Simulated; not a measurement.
## Run report: Db, atomic calculation

System: atomic dubnium (Db) in the configuration [Rn] 5f14 6d2.5 7s2 7p0.5 (6d: 2.5 up, 0 down, 7p: 0.5 up, 0 down).
Method: scalar-relativistic Kohn-Sham, PBEsol, spin-polarised, spherical densities, point nucleus (the in-house radial solver).

Input:
```
Z 105
configuration [Rn] 5f14 6d2.5 7s2 7p0.5
relativity scalar-relativistic
functional pbe_sol,pbe_sol
spin polarised
nucleus point
c 137.035999084
```

Energies in input and log are in hartree, lengths in bohr.

The program's output:
```
1s      1   1.0000       -5965.41497129
2s      1   1.0000       -1177.39398562
2p      1   3.0000        -918.62084861
3s      1   1.0000        -309.38972913
3p      1   3.0000        -239.72364301
3d      1   5.0000        -192.32791740
4s      1   1.0000         -84.86499571
4p      1   3.0000         -62.29936150
4d      1   5.0000         -44.24017604
4f      1   7.0000         -26.57479437
5s      1   1.0000         -20.39479886
5p      1   3.0000         -13.04901935
5d      1   5.0000          -6.70200386
5f      1   7.0000          -0.91327579
6s      1   1.0000          -3.16049916
6p      1   3.0000          -1.41991394
6d      1   2.5000          -0.16596659
7s      1   1.0000          -0.28603620
7p      1   0.5000          -0.07023588
1s      2   1.0000       -5965.41499278
2s      2   1.0000       -1177.39245340
2p      2   3.0000        -918.61945270
3s      2   1.0000        -309.38932388
3p      2   3.0000        -239.72323348
3d      2   5.0000        -192.32700556
4s      2   1.0000         -84.86384726
4p      2   3.0000         -62.29828312
4d      2   5.0000         -44.23889462
4f      2   7.0000         -26.57363469
5s      2   1.0000         -20.39213021
5p      2   3.0000         -13.04681191
5d      2   5.0000          -6.69976474
5f      2   7.0000          -0.90436777
6s      2   1.0000          -3.14427084
6p      2   3.0000          -1.38570087
6d      2   0.0000          -0.11334257
7s      2   1.0000          -0.23454237
7p      2   0.0000          -0.03895771
Etot -39510.618579056776
Ekin 50209.740557871206
Encl -103474.42669925632
Eh 14349.454633514568
Exc -595.3870711862324
err 4.0859900546597585e-09
it 15
```

Orbitals:

| orbital | occupation | energy (eV) | ⟨r⟩ (bohr) | outer maximum (bohr) |
| --- | --- | --- | --- | --- |
| 1s down | 1 | −162327.2 | 0.01100 | 0.00617 |
| 1s up | 1 | −162327.2 | 0.01100 | 0.00617 |
| 2s up | 1 | −32038.5 | 0.04619 | 0.0386 |
| 2s down | 1 | −32038.5 | 0.04619 | 0.0386 |
| 2p up | 3 | −24996.9 | 0.04521 | 0.0348 |
| 2p down | 3 | −24996.9 | 0.04521 | 0.0348 |
| 3s up | 1 | −8418.9 | 0.1199 | 0.111 |
| 3s down | 1 | −8418.9 | 0.1199 | 0.111 |
| 3p up | 3 | −6523.2 | 0.1279 | 0.118 |
| 3p down | 3 | −6523.2 | 0.1279 | 0.118 |
| 3d up | 5 | −5233.5 | 0.1173 | 0.0969 |
| 3d down | 5 | −5233.5 | 0.1173 | 0.0969 |
| 4s up | 1 | −2309.3 | 0.2567 | 0.246 |
| 4s down | 1 | −2309.3 | 0.2567 | 0.246 |
| 4p up | 3 | −1695.3 | 0.2836 | 0.270 |
| 4p down | 3 | −1695.2 | 0.2836 | 0.270 |
| 4d up | 5 | −1203.8 | 0.2928 | 0.273 |
| 4d down | 5 | −1203.8 | 0.2928 | 0.273 |
| 4f up | 7 | −723.137 | 0.2806 | 0.232 |
| 4f down | 7 | −723.105 | 0.2806 | 0.232 |
| 5s up | 1 | −554.971 | 0.5141 | 0.495 |
| 5s down | 1 | −554.898 | 0.5142 | 0.495 |
| 5p up | 3 | −355.082 | 0.5894 | 0.560 |
| 5p down | 3 | −355.022 | 0.5895 | 0.560 |
| 5d up | 5 | −182.371 | 0.6748 | 0.621 |
| 5d down | 5 | −182.310 | 0.6747 | 0.621 |
| 6s up | 1 | −86.002 | 1.108 | 1.02 |
| 6s down | 1 | −85.560 | 1.105 | 1.02 |
| 6p up | 3 | −38.638 | 1.416 | 1.25 |
| 6p down | 3 | −37.707 | 1.406 | 1.25 |
| 5f up | 7 | −24.852 | 0.9018 | 0.722 |
| 5f down | 7 | −24.609 | 0.8965 | 0.722 |
| 7s up | 1 | −7.783 | 3.018 | 2.58 |
| 7s down | 1 | −6.382 | 3.093 | 2.61 |
| 6d up | 2.5 | −4.516 | 2.433 | 1.82 |
| 6d down | 0 | −3.084 | 2.491 | 1.80 |
| 7p up | 0.5 | −1.911 | 4.791 | 3.86 |

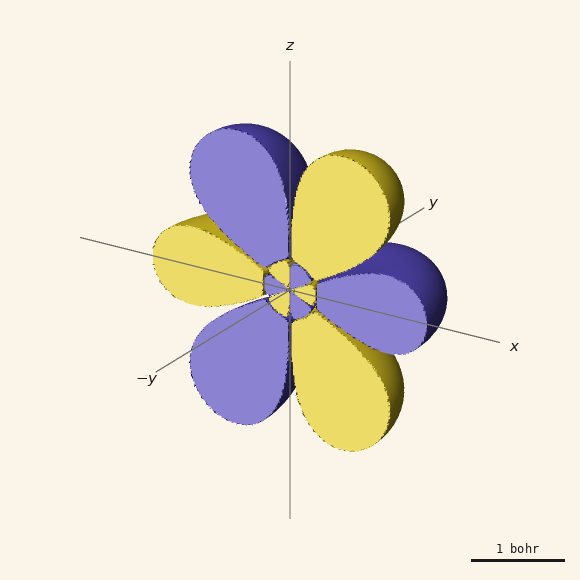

Fig. 1: One occupied orbital of down spin is shown. The surface of constant |ψ| that holds about 95 % of the electron is drawn, yellow where ψ is positive and blue where it is negative, with the half in front of the xz plane cut away and the cut face painted. The radial function comes from the spherical calculation and is multiplied by a real spherical harmonic; the overall sign is chosen so that the largest lobe of P(r) is positive; at the scalar-relativistic level it is the large component. It is 5f(xz²) of down spin. It has the nodal plane yz and two cones about z and 1 radial node, at r = 0.338 bohr. The outermost maximum of P² lies at 0.722 bohr, ⟨r⟩ = 0.896 bohr, 90 % of the charge lies within 1.39 bohr, and the eigenvalue is −24.6 eV, with 7 electrons in the shell for this spin.

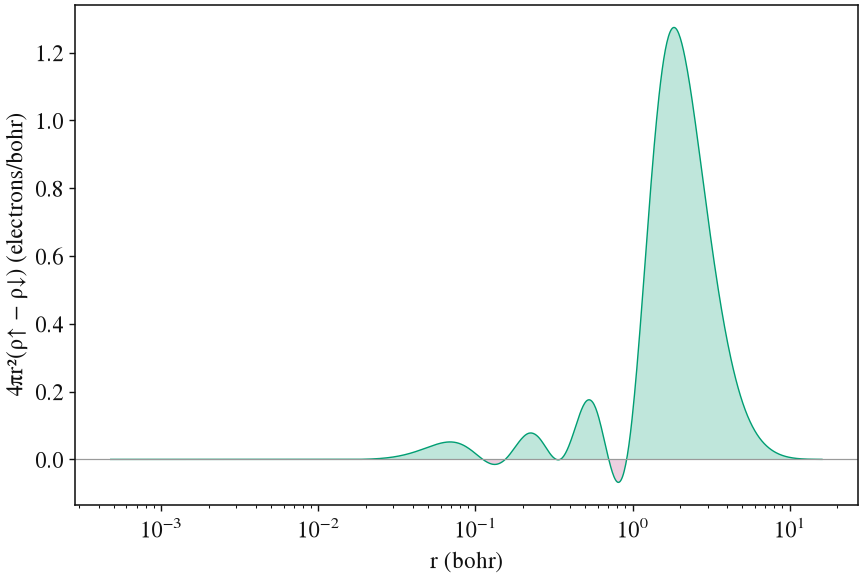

Fig. 2: The radial spin density. The curve integrates to 3 unpaired electrons, held by 6d (+2.5) and 7p (+0.5). Its largest value, 1.27 electrons/bohr, lies near r = 1.8 bohr. Regions of the opposite sign hold 0.0098 electrons in all, from the polarisation of filled shells.

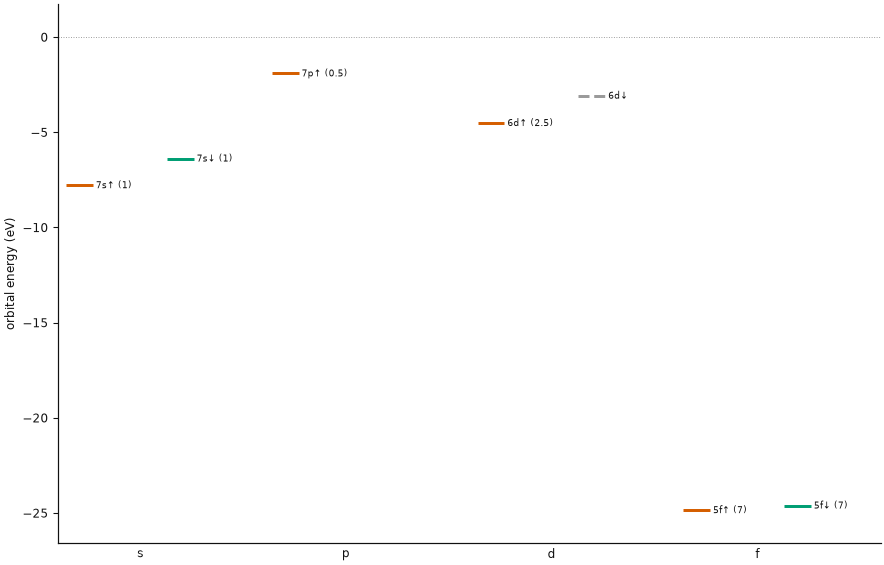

Fig. 3: The outer levels are drawn (occupations in brackets, up spins at the left of each column and down spins at the right, empty levels dashed). The highest occupied level is 7p up at −1.91 eV. From the top down the occupied levels run 7p up (−1.91 eV), 6d up (−4.52 eV), 7s down (−6.38 eV), 7s up (−7.78 eV), 5f down (−24.6 eV), 5f up (−24.9 eV). The lowest empty level drawn is 6d down at −3.08 eV. The largest exchange splitting (down less up) among the shells drawn in both spins is that of 6d, 1.43 eV. The order isn't aufbau: the empty 6d down level lies under the highest occupied one.

Results in brief:

- outcome: converged
- total energy: −39510.6186 hartree
- kinetic energy: 50209.7406 hartree
- electron–nucleus energy: −103474.4267 hartree
- Hartree energy: 14349.4546 hartree
- exchange–correlation energy: −595.387071 hartree
- radius at density 0.001 e/bohr³: 4.99 bohr
- SCF iterations: 15
- hardware: 1 CPU thread, shared host
- wall time: 0.57 s
